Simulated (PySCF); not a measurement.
# Single-point calculation of TeCl

System: TeCl, multiplicity 2.
Method: UHF/minao, mp2 (PySCF 2.14.0).

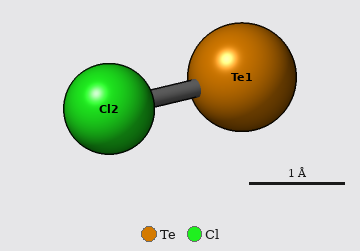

Fig. 1: The structure (ball-and-stick view, seen at a tilt; atoms are numbered from 1 in the order of the input). Bond lengths as drawn: Cl–Te 1.65 Å.

The input:
```python
from pyscf import gto, scf, mp

mol = gto.M(
    atom='Te 0 0 0; Cl 0 0 1.649',
    basis='minao',
    charge=0,
    spin=1,
    symmetry=True,
    verbose=4,
)
mf = scf.UHF(mol)
mf.kernel()
mp.MP2(mf, frozen=23).kernel()
mf.dip_moment()
print('orbital energies (hartree):', [e[max(0, n-3):n+3].round(4) for e, n in zip(mf.mo_energy, mol.nelec)])
```

Run on 1 CPU thread, shared host.

Launch command:
```bash
OMP_NUM_THREADS=1 python input.py
```

Output:
```
PySCF version 2.14.0

[INPUT] verbose = 4
[INPUT] num. atoms = 2
[INPUT] num. electrons = 69
[INPUT] charge = 0
[INPUT] spin (= nelec alpha-beta = 2S) = 1
[INPUT] symmetry True subgroup None
[INPUT] Mole.unit = angstrom
[INPUT] Symbol           X                Y                Z      unit          X                Y                Z       unit  Magmom
[INPUT]  1 Te     0.000000000000   0.000000000000   0.000000000000 AA    0.000000000000   0.000000000000   0.000000000000 Bohr   0.0
[INPUT]  2 Cl     0.000000000000   0.000000000000   1.649000000000 AA    0.000000000000   0.000000000000   3.116158379408 Bohr   0.0

nuclear repulsion = 283.682628534433
point group symmetry = Coov
symmetry origin: [0.         0.         0.76774917]
symmetry axis x: [1. 0. 0.]
symmetry axis y: [0. 1. 0.]
symmetry axis z: [0. 0. 1.]
num. orbitals of irrep A1 = 10
num. orbitals of irrep E1x = 5
num. orbitals of irrep E1y = 5
num. orbitals of irrep E2x = 1
num. orbitals of irrep E2y = 1
number of shells = 5
number of NR pGTOs = 125
number of NR cGTOs = 22
basis = minao
ecp = {}

******** <class 'pyscf.scf.uhf_symm.SymAdaptedUHF'> ********
method = SymAdaptedUHF
initial guess = minao
damping factor = 0
level_shift factor = 0
DIIS = <class 'pyscf.scf.diis.CDIIS'>
diis_start_cycle = 1
diis_space = 8
diis_damp = 0
SCF conv_tol = 1e-09
SCF conv_tol_grad = None
SCF max_cycles = 50
direct_scf = True
direct_scf_tol = 1e-13
number electrons alpha = 35  beta = 34
Freeze 0 electrons in irreps []
ValueError: Not enough orbitals for (35, 34) electrons in irreps A1 E1x E1y E2x E2y (irrep_norb: 22)
```

Outcome:

| quantity | value |
| --- | --- |
| outcome | refused by the program |

What went wrong:

The program refused the input: “Not enough orbitals for (35, 34) electrons in irreps A1 E1x E1y E2x E2y (irrep_norb: 22)”

The PySCF run behind this (2 atoms in its input) lasted 0.51 s of wall time on one thread of Intel Xeon 6975P-C. The machine was shared with other jobs.
